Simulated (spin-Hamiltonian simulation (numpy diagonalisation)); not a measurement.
# Energy levels of Mn²⁺ in a magnetic field

Levels of a spin Hamiltonian for Mn²⁺ with the field along x. Spin S = 5/2; g = 1.9984, 2.0016 and 2.0001 along x, y and z; D = −103 MHz; E = −17.8 MHz; a cubic term a = 45.7 MHz.

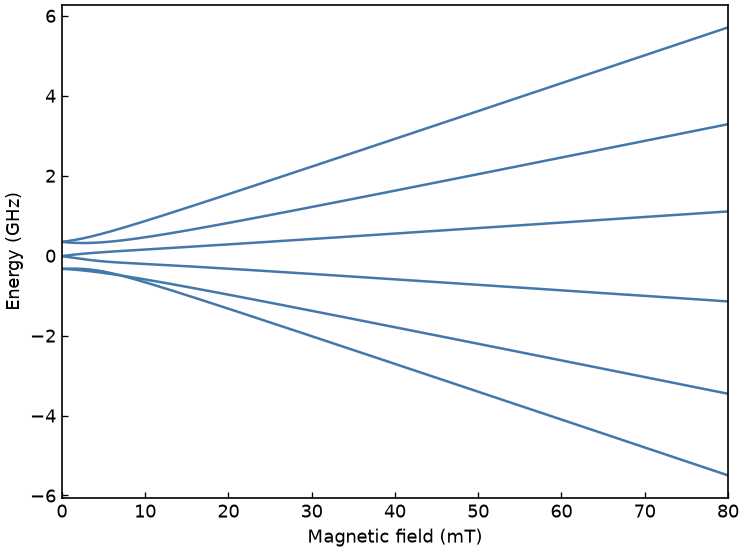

The diagram has 6 levels: 2S + 1 = 6 for the electron spin; the nucleus is left out. At zero field they fall into three groups between 0 and 675 MHz above the lowest. The splitting is the zero-field splitting of the electron spin. No allowed transition of 9.4 GHz occurs in this range of field. Levels 1 and 2, counted from below, cross at 7.1 mT. Levels 2 and 3, counted from below, come closest at 3.6 mT, where 238 MHz still part them.

Unless a measurement is named, the values are calculated.
